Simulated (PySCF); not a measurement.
```xyz
11
charge -1, multiplicity 1
Si    2.1954   -1.9574   -0.2102
C     0.4311   -1.2664   -0.1267
C    -0.7835   -1.6961    0.3038
C    -1.7756   -0.6956    0.0426
C    -1.1143    0.3348   -0.4909
O     0.2000   -0.0272   -0.6718
H     2.9622   -1.0697    0.7158
H     2.1281   -3.2215    0.6563
H    -1.1085   -2.6156    0.6713
H    -2.8086   -0.5666    0.3233
H    -1.3087    1.3075   -0.8069
```

Geometry: a frame of a GFN2-xTB molecular-dynamics simulation, not a minimum.

Work out the structure from the coordinates.

The species is C4H5OSi(-). Its SMILES string is `[SiH2-]c1ccco1`. Independent rings (smallest set): 1 of 5 members, 1 of them aromatic. Among its groups: Si–H bond. Coordination: 1 Si trigonal pyramidal; 4 C trigonal planar; 1 O bent.

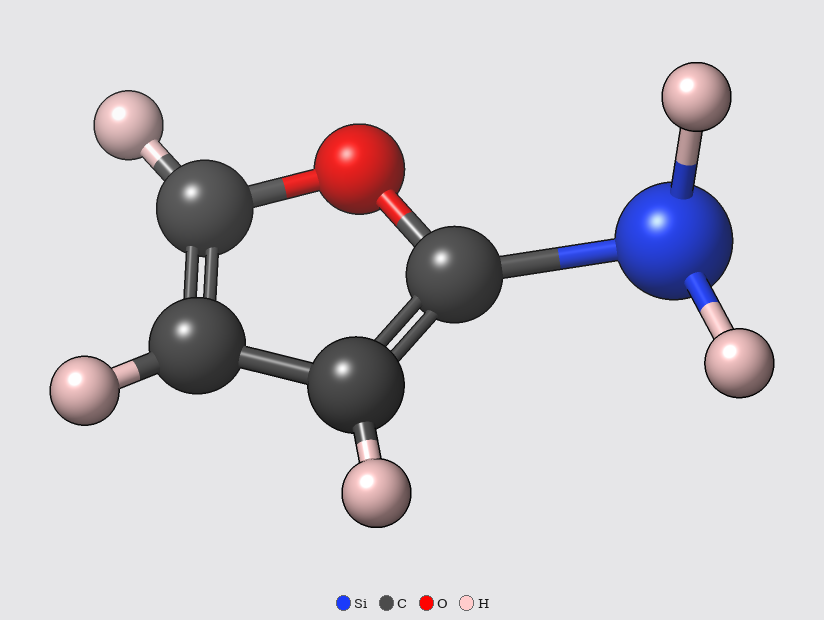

The TDDFT PBE0/def2-SVPD run behind this (11 atoms in its input) took 13 s (wall time) on one thread of Intel Xeon Platinum 8488C, with a peak memory of 0.71 GiB. The host was shared with other jobs, which can slow a run.
